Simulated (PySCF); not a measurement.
```xyz
19

C     3.0910    0.6674   -0.5134
C     2.5849   -0.5477   -0.4364
C     1.1250   -0.8510   -0.2769
O     0.3576    0.3109   -0.2226
Si   -1.2212    0.4764    0.1431
C    -2.3657   -0.4153   -1.0869
N    -1.4360    0.0285    1.8064
O    -1.5469    2.0569   -0.0192
H     4.1472    0.8405   -0.6258
H     2.4521    1.5320   -0.4667
H     3.2128   -1.4278   -0.4844
H     0.9846   -1.4445    0.6387
H     0.7945   -1.4754   -1.1211
H    -2.3711   -1.4905   -0.9259
H    -2.0561   -0.2377   -2.1121
H    -3.3879   -0.0647   -0.9918
H    -1.1206   -0.8763    2.1149
H    -2.3197    0.2387    2.2401
H    -0.9343    2.6890    0.3477
```

Geometry: GFN2-xTB.

Level of theory: PBE0/pcSseg-1, SCF density, gas phase, non-relativistic in PySCF 2.14.0.

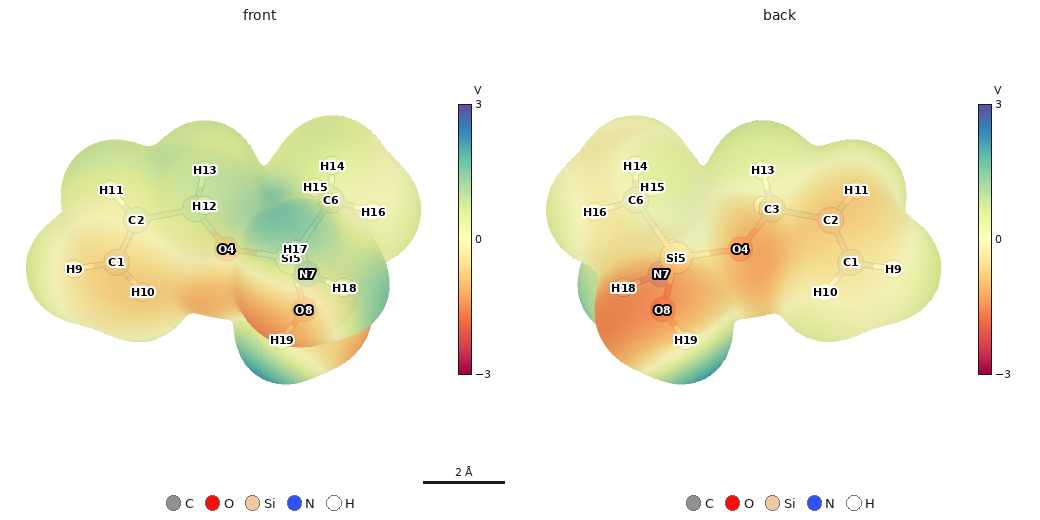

C$_{4}$H$_{11}$NO$_{2}$Si. The electrostatic potential painted on the density surface at 0.002 e/bohr³, seen from the front and from behind; the colour scale runs from red (negative) to blue (positive).

Where is the surface potential most negative and most positive?

The most negative region (about −1.6 V, or −37 kcal/mol for a unit charge) lies over O8, the most positive (about +2.1 V, or +48 kcal/mol for a unit charge) over H19. O8 is a likely acceptor of a hydrogen bond.

The PBE0/pcSseg-1 NMR shielding run behind this (19 atoms in its input) took 80 s on one thread of Arm Neoverse N1, with a peak memory of 0.87 GiB. The host was shared with other jobs, which can slow a run.
